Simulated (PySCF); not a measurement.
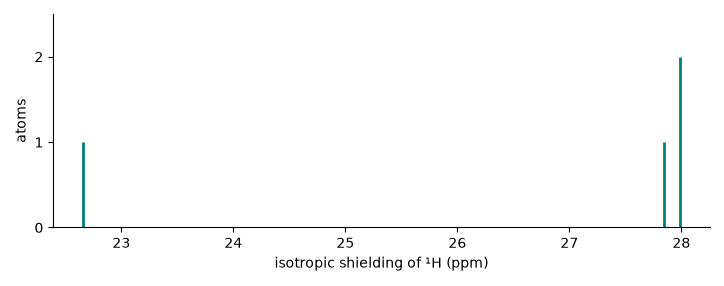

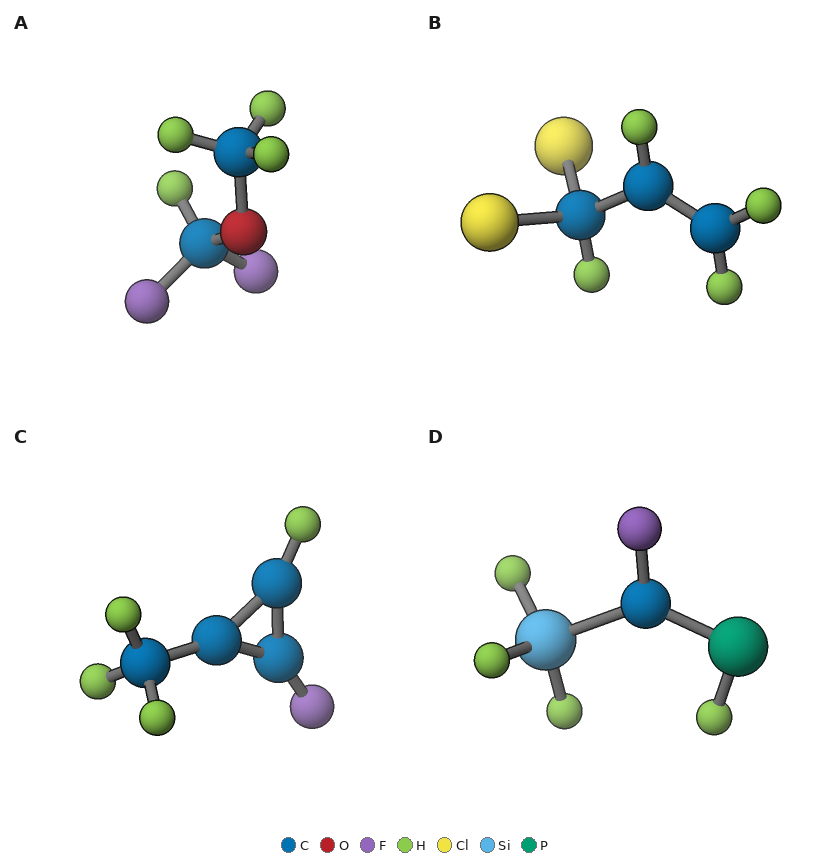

The sticks are computed shieldings of one of the molecules, for one fixed geometry (GFN2-xTB) with near-equal lines merged to their mean. Low shielding means a high chemical shift. Method: GIAO PBE0/pcSseg-1 NMR shielding, non-relativistic, gas phase (PySCF 2.14.0).

**Which molecule gives this pattern?**

C, `Cc1[cH+]c1F`. Its 4 H atoms give lines at 22.66, 27.84, 27.99 (2 atoms) ppm.

The geometry is semi-empirical. Around P, Si such bond lengths and angles can be off by a tenth of an ångström or more and by several degrees, and values that hang on the shape move with them.

Run times: 4 timed runs behind this (PBE0/pcSseg-1 NMR shielding; inputs of 8 to 9 atoms) took 15 to 23 s of wall time each, on one thread (processor not recorded).
